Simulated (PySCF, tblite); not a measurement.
# C3H9ClOSi: Lewis adducts, NMR shifts

Wanted: Lewis adducts, NMR shifts for C3H9ClOSi (`CO[Si](C)(C)Cl`).

Programs: tblite 0.8.0 and PySCF 2.14.0, with routines of our own; each step states its level. All values are computed. Atoms count from 0.

## Step 1: The starting structure

15 atoms, charge 0, multiplicity 1; geometry from: start built from the parent or by distance geometry.

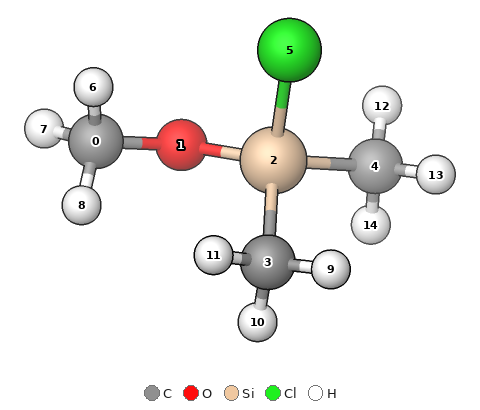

The starting geometry (carbon grey, oxygen red, silicon light orange, chlorine green, hydrogen white).

## Step 2: Geometry optimisation with GFN2-xTB

Job settings and geometry (Å):

```
{"job": {"kind": "relax", "xc": "GFN2-xTB", "basis": "xTB"}, "charge": 0, "multiplicity": 1}
C      2.281700     0.260500     0.358000
O      1.173100    -0.641200     0.399300
Si    -0.366800    -0.095700     0.324200
C     -0.671100     1.036600    -1.161300
C     -1.617600    -1.485600     0.340100
Cl    -0.699800     1.016600     2.018400
H      2.235700     0.987100     1.181800
H      3.207500    -0.294400     0.453000
H      2.294300     0.790900    -0.595900
H     -1.712800     1.374100    -1.164200
H     -0.477600     0.487500    -2.084000
H     -0.024100     1.892800    -1.108500
H     -1.500600    -2.110200     1.230900
H     -2.633400    -1.104200     0.318300
H     -1.497300    -2.098900    -0.553900
```

On the command line:

```
OMP_NUM_THREADS=1 python redox_run.py task.json out
```

The driver reads the jobs from task.json and runs them one after another.

Standard output:

```text
step      E/eV     max force
  0    -583.09231    0.670
  1    -583.11525    0.343
  2    -583.12692    0.252
  3    -583.13840    0.266
  4    -583.14601    0.227
  5    -583.15164    0.189
  6    -583.15595    0.175
  7    -583.15968    0.138
  8    -583.16252    0.139
  9    -583.16495    0.142
 10    -583.16746    0.116
 11    -583.17036    0.134
 12    -583.17393    0.167
 13    -583.17828    0.230
 14    -583.18300    0.267
 15    -583.18745    0.219
 16    -583.19156    0.161
 17    -583.19522    0.164
 18    -583.19789    0.101
 19    -583.19970    0.105
 20    -583.20120    0.099
 21    -583.20266    0.130
 22    -583.20412    0.129
 23    -583.20545    0.094
 24    -583.20663    0.083
 25    -583.20788    0.100
 26    -583.20916    0.100
 27    -583.21016    0.071
 28    -583.21085    0.050
 29    -583.21140    0.058
 30    -583.21194    0.068
 31    -583.21243    0.059
 32    -583.21275    0.044
 33    -583.21297    0.040
 34    -583.21322    0.039
 35    -583.21351    0.046
 36    -583.21374    0.033
 37    -583.21387    0.030
 38    -583.21398    0.026
 39    -583.21411    0.034
 40    -583.21427    0.037
 41    -583.21440    0.025
 42    -583.21448    0.024
 43    -583.21455    0.020
 44    -583.21462    0.021
 45    -583.21467    0.020
 46    -583.21471    0.017
 47    -583.21475    0.019
 48    -583.21481    0.023
 49    -583.21492    0.031
 50    -583.21509    0.037
 51    -583.21528    0.032
 52    -583.21542    0.025
 53    -583.21552    0.025
 54    -583.21558    0.026
 55    -583.21565    0.025
 56    -583.21571    0.022
 57    -583.21578    0.020
 58    -583.21586    0.022
 59    -583.21594    0.024
 60    -583.21603    0.025
 61    -583.21614    0.026
 62    -583.21624    0.021
 63    -583.21629    0.015
 64    -583.21632    0.013
 65    -583.21633    0.013
 66    -583.21637    0.013
 67    -583.21642    0.017
 68    -583.21648    0.018
 69    -583.21654    0.018
 70    -583.21658    0.015
 71    -583.21662    0.013
 72    -583.21664    0.013
 73    -583.21667    0.010
 74    -583.21668    0.007
```

Relaxation path: (not every step is listed)

```csv
step,energy from step 0 (eV),largest force (eV/Å)
0,0.0000,0.6700
1,-0.0229,0.3432
2,-0.0346,0.2521
3,-0.0461,0.2664
4,-0.0537,0.2274
5,-0.0593,0.1885
6,-0.0636,0.1752
7,-0.0674,0.1376
8,-0.0702,0.1386
14,-0.0907,0.2673
20,-0.1089,0.0988
26,-0.1168,0.1004
32,-0.1204,0.0441
38,-0.1217,0.0260
44,-0.1223,0.0210
50,-0.1228,0.0373
56,-0.1234,0.0221
62,-0.1239,0.0206
68,-0.1242,0.0185
69,-0.1242,0.0179
70,-0.1243,0.0150
71,-0.1243,0.0130
72,-0.1243,0.0129
73,-0.1244,0.0103
74,-0.1244,0.0066
```

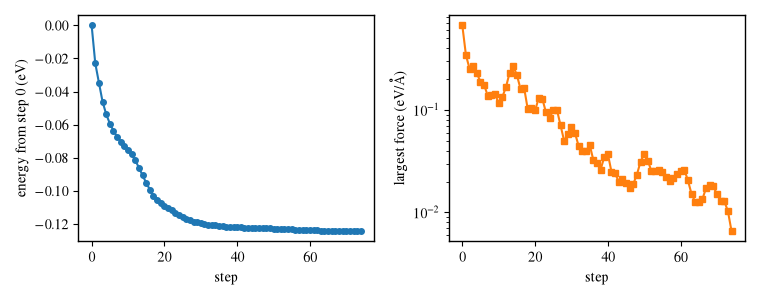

Energy and force, step by step.

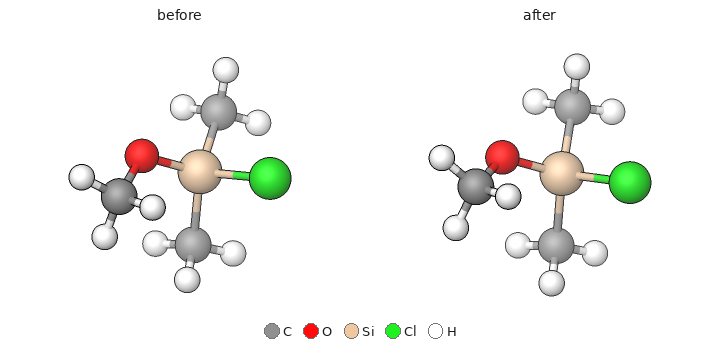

Before and after, at one scale.

Distances of close pairs at the start and the end, largest changes first:

```csv
bond,before (Å),after (Å),change (Å)
C0–O1,1.430,1.402,-0.028
Si2–C4,1.870,1.891,+0.021
C3–H11,1.074,1.088,+0.013
Si2–C3,1.892,1.905,+0.012
Si2–Cl5,2.054,2.042,-0.012
C3–H9,1.095,1.086,-0.009
C4–H12,1.094,1.085,-0.009
O1–Si2,1.635,1.626,-0.009
```

The next job starts from the end point, and lists it.

## Step 3: Vibrational analysis with GFN2-xTB

Job settings and geometry (Å):

```
{"job": {"kind": "ir", "xc": "GFN2-xTB", "basis": "xTB"}, "charge": 0, "multiplicity": 1}
C      2.302102     0.141049     0.415303
O      1.080191    -0.537452     0.307897
Si    -0.437504     0.047169     0.293450
C     -0.808887     1.147103    -1.216856
C     -1.498746    -1.517028     0.358169
Cl    -0.711428     1.199118     1.956879
H      2.284336     0.842060     1.252474
H      3.080582    -0.603523     0.581701
H      2.515800     0.690719    -0.503910
H     -1.851884     1.447210    -1.246619
H     -0.593243     0.620523    -2.142262
H     -0.210926     2.055451    -1.206617
H     -1.284343    -2.110655     1.241047
H     -2.553464    -1.264168     0.375856
H     -1.321413    -2.141597    -0.510338
```

Standard output:

```text
mode    cm-1     km/mol
  1      58.2      3.12
  2      72.7      0.43
  3     101.7      0.10
  4     108.1      0.25
  5     120.4      4.59
  6     148.1      1.81
  7     165.4      2.50
  8     194.4      4.73
  9     240.7     32.51
 10     316.8     25.24
 11     440.9     47.29
 12     668.1     65.55
 13     753.6     26.98
 14     762.6      9.20
 15     804.0      1.33
 16     837.4    133.61
 17     847.8    235.36
 18     875.4    188.84
 19    1126.4    151.91
 20    1129.4      9.50
 21    1147.1     81.78
 22    1377.8     32.00
 23    1379.9     17.71
 24    1410.9      3.51
 25    1475.1      1.32
 26    1477.2      2.93
 27    1477.9      0.44
 28    1480.3      0.61
 29    1480.5      4.89
 30    1484.2      0.63
 31    2957.0     31.45
 32    2966.6     29.85
 33    2996.7     23.46
 34    3027.6     23.23
 35    3040.7     16.62
 36    3049.5     15.63
 37    3052.4     10.67
 38    3058.3     34.99
 39    3060.9      9.04
ZPE 306.081  H(298)-E 335.576  G(298)-E 213.531 kJ/mol  S 409.34 J/(mol K)
```

Which atoms move in the most intense modes:

| cm⁻¹ | km/mol | atoms |
| --- | --- | --- |
| 441 | 47.3 | Cl5 46 %, Si2 35 % |
| 668 | 65.5 | C3 30 %, Si2 19 %, O1 15 %, C4 13 % |
| 837 | 133.6 | Si2 24 %, H12 24 %, H11 17 %, C4 13 % |
| 848 | 235.4 | H14 21 %, H10 20 %, H11 17 % |
| 875 | 188.8 | H13 24 %, Si2 21 %, H9 13 % |
| 1126 | 151.9 | O1 39 %, C0 32 %, H6 17 % |
| 1147 | 81.8 | H7 33 %, O1 24 %, C0 20 %, H6 16 % |
| 3058 | 35.0 | H13 69 %, H14 21 % |

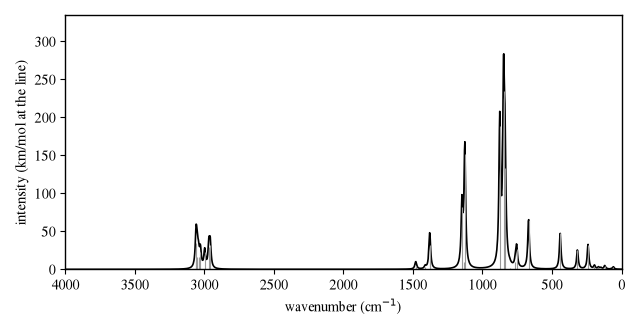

The infrared spectrum from these modes, unscaled. Lines are broadened to a width of 14 cm⁻¹ (Lorentzian).

## Step 4: Optimising the geometry at PBE0-D3(BJ)/ma-def2-SVP

The job, as its differences from that of step 3:

```diff
@@ -1,2 +1,2 @@
-{"job": {"kind": "ir", "xc": "GFN2-xTB", "basis": "xTB"}, "charge": 0, "multiplicity": 1}
+{"job": {"xc": "PBE0", "basis": "ma-def2-SVP", "d3": "d3bj", "grid": 1, "kind": "geom"}, "charge": 0, "multiplicity": 1}
 C      2.302102     0.141049     0.415303
```

Standard output:

```text
step   0  E = -943.90739673  max force = 0.027575
step   1  E = -943.91194258  max force = 0.005928
step   2  E = -943.91225807  max force = 0.001698
step   3  E = -943.91230748  max force = 0.000976
step   4  E = -943.91233199  max force = 0.000454
step   5  E = -943.91234617  max force = 0.000249
optimisation converged
```

It took 44 s on 1 thread of Intel Xeon 6975P-C, shared host; peak memory 0.64 GiB.

Relaxation path:

```
step  energy from step 0 (eV)  largest force component (eV/Å)
   0                   0.0000                          1.4180
   1                  -0.1237                          0.3048
   2                  -0.1323                          0.0873
   3                  -0.1336                          0.0502
   4                  -0.1343                          0.0233
   5                  -0.1347                          0.0128
```

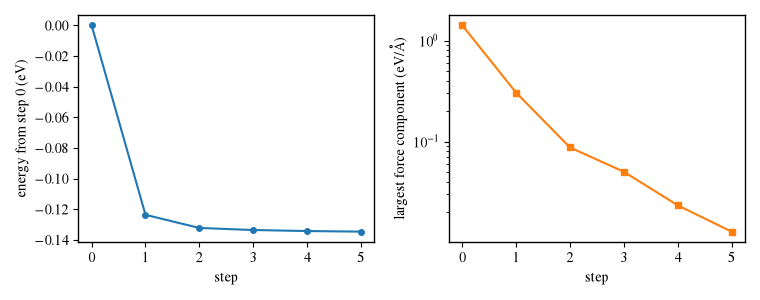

Energy and largest force along the relaxation.

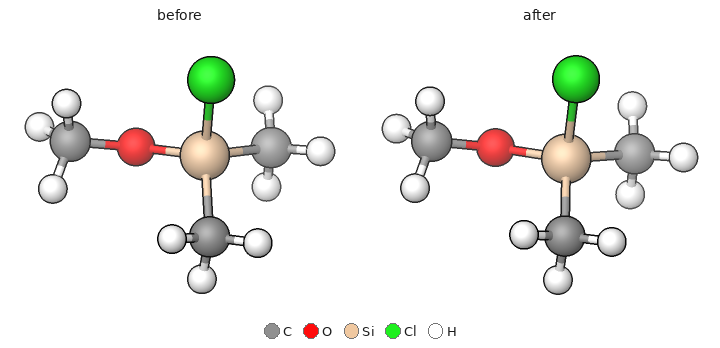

Before and after, at one scale.

Close pairs (by a distance rule), those that changed most:

```csv
bond,before (Å),after (Å),change (Å)
Si2–Cl5,2.042,2.102,+0.060
Si2–C3,1.905,1.862,-0.043
Si2–C4,1.891,1.853,-0.039
O1–Si2,1.626,1.659,+0.033
C4–H14,1.084,1.101,+0.017
C4–H13,1.085,1.100,+0.015
C3–H10,1.086,1.102,+0.015
C3–H9,1.086,1.101,+0.015
```

Final coordinates:

| atom | x (Å) | y (Å) | z (Å) |
| --- | --- | --- | --- |
| C0 | 2.2710 | 0.1689 | 0.4514 |
| O1 | 1.1060 | -0.6007 | 0.3178 |
| Si2 | -0.4522 | -0.0342 | 0.2506 |
| C3 | -0.7045 | 1.1314 | -1.1797 |
| C4 | -1.5713 | -1.5108 | 0.2684 |
| Cl5 | -0.7883 | 1.0888 | 1.9953 |
| H6 | 2.2197 | 0.8341 | 1.3311 |
| H7 | 3.1253 | -0.5116 | 0.5816 |
| H8 | 2.4575 | 0.7869 | -0.4453 |
| H9 | -1.7379 | 1.5100 | -1.1938 |
| H10 | -0.5091 | 0.6163 | -2.1336 |
| H11 | -0.0303 | 1.9982 | -1.1068 |
| H12 | -1.3686 | -2.1283 | 1.1556 |
| H13 | -2.6271 | -1.2022 | 0.2914 |
| H14 | -1.4039 | -2.1259 | -0.6294 |

```
                         at the end point                value
  point group (found at 0.08 Å tolerance)                   C1
rotational constants (GHz, main isotopes)  2.237, 1.899, 1.547
                        dipole moment (D)                 2.05
```

## Step 5: Relaxing the molecule with GFN2-xTB

This step treats C₃H₆O, `CC(C)=O`.

Job settings and geometry (Å):

```
{"job": {"kind": "relax", "xc": "GFN2-xTB", "basis": "xTB"}, "charge": 0, "multiplicity": 1}
O      0.129700     1.443500    -1.074200
C      0.049600     0.500800    -0.376900
C     -1.259900    -0.009100     0.077100
C      1.243300    -0.231100     0.121300
H     -1.713500     0.754600     0.746000
H     -1.134100    -0.970600     0.603700
H     -1.881500    -0.094800    -0.859100
H      1.680900    -0.766200    -0.736600
H      1.980900     0.446600     0.611000
H      0.922400    -1.064300     0.842700
```

Standard output:

```text
step      E/eV     max force
  0    -367.96660    3.062
  1    -368.07877    3.054
  2    -368.15744    0.679
  3    -368.17648    0.429
  4    -368.19822    0.439
  5    -368.20628    0.217
  6    -368.21131    0.187
  7    -368.21533    0.224
  8    -368.21750    0.198
  9    -368.21874    0.100
 10    -368.21963    0.097
 11    -368.22035    0.074
 12    -368.22090    0.075
 13    -368.22144    0.076
 14    -368.22204    0.089
 15    -368.22254    0.062
 16    -368.22283    0.043
 17    -368.22302    0.049
 18    -368.22322    0.059
 19    -368.22342    0.058
 20    -368.22358    0.031
 21    -368.22368    0.031
 22    -368.22379    0.040
 23    -368.22400    0.076
 24    -368.22437    0.109
 25    -368.22492    0.119
 26    -368.22558    0.094
 27    -368.22638    0.110
 28    -368.22752    0.119
 29    -368.22939    0.192
 30    -368.23262    0.281
 31    -368.23758    0.310
 32    -368.24340    0.287
 33    -368.23577    0.494
 34    -368.24920    0.345
 35    -368.25148    0.173
 36    -368.25645    0.139
 37    -368.26034    0.213
 38    -368.26476    0.259
 39    -368.27533    0.183
 40    -368.27683    0.085
 41    -368.27771    0.120
 42    -368.27853    0.096
 43    -368.28012    0.099
 44    -368.28075    0.095
 45    -368.28194    0.068
 46    -368.28245    0.046
 47    -368.28266    0.039
 48    -368.28274    0.024
 49    -368.28281    0.031
 50    -368.28289    0.036
 51    -368.28302    0.036
 52    -368.28322    0.045
 53    -368.28342    0.037
 54    -368.28356    0.027
 55    -368.28362    0.025
 56    -368.28367    0.014
 57    -368.28372    0.018
 58    -368.28374    0.011
 59    -368.28375    0.006
```

Step by step: (not every step is listed)

```csv
step,energy from step 0 (eV),largest force (eV/Å)
0,0.0000,3.0622
1,-0.1122,3.0536
2,-0.1908,0.6792
3,-0.2099,0.4287
4,-0.2316,0.4390
5,-0.2397,0.2169
6,-0.2447,0.1871
7,-0.2487,0.2244
8,-0.2509,0.1977
12,-0.2543,0.0753
16,-0.2562,0.0432
20,-0.2570,0.0314
24,-0.2578,0.1089
28,-0.2609,0.1195
32,-0.2768,0.2871
36,-0.2898,0.1388
40,-0.3102,0.0847
44,-0.3141,0.0949
48,-0.3161,0.0237
52,-0.3166,0.0452
54,-0.3170,0.0271
55,-0.3170,0.0252
56,-0.3171,0.0136
57,-0.3171,0.0178
58,-0.3171,0.0109
59,-0.3171,0.0065
```

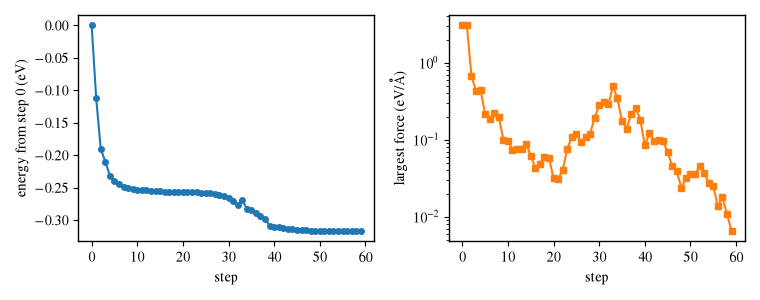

Energy and largest force along the relaxation.

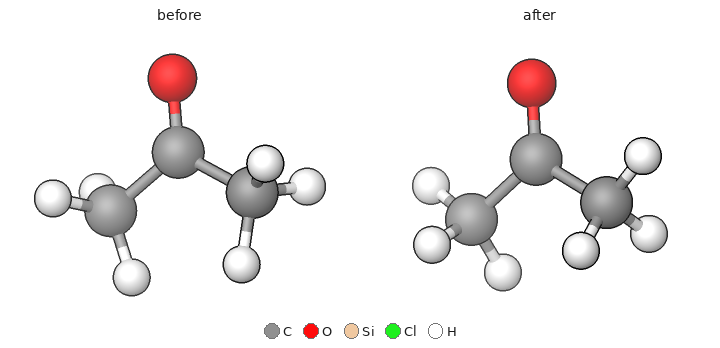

Before and after, at one scale.

Distances of close pairs at the start and the end, largest changes first:

```
 bond  before (Å)  after (Å)  change (Å)
C3–H9       1.148      1.087      -0.061
C2–H6       1.127      1.087      -0.040
C1–C2       1.477      1.509      +0.032
C3–H8       1.115      1.087      -0.028
O0–C1       1.175      1.204      +0.028
C2–H4       1.112      1.089      -0.023
C1–C3       1.486      1.509      +0.023
C2–H5       1.103      1.087      -0.017
```

The final coordinates are the input of the step that follows.

[end of part 1 of 3]
